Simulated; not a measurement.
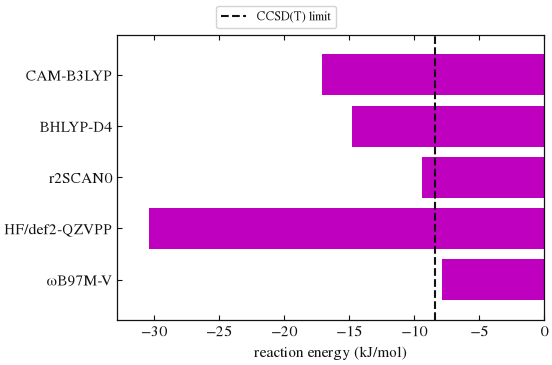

Electronic reaction energy of C₂H₅BClF (CB(Cl)CF) + H₂ ([H][H]) → CH₃BClF (FCBCl) + CH₄ (C) (SMILES in brackets) at several levels (functionals in def2-TZVPP unless a basis is named), isolated molecules at PBE0-D4 triple-zeta geometries, minima by their frequencies, no zero-point or thermal terms. The line is frozen-core CCSD(T) at the basis limit (MP2 extrapolated from triple and quadruple zeta, plus CCSD(T) less MP2 in a smaller set). No dispersion term is added to CAM-B3LYP and r2SCAN0.

### What do zero-point energy and temperature add?

Zero-point change 17.5 kJ/mol; at 298.15 K and 1 bar the CCSD(T) limit plus thermal terms gives an enthalpy of reaction of 5.2 and a free energy of 4.0 kJ/mol (harmonic PBE0-D4 modes, ideal gas).

### Which level comes closest to the line (CCSD(T) limit), and which misses most?

Closest ωB97M-V (−7.8 kJ/mol), against −8.4 kJ/mol; farthest HF/def2-QZVPP (−30.4 kJ/mol).

Note: one conformer of each flexible molecule.
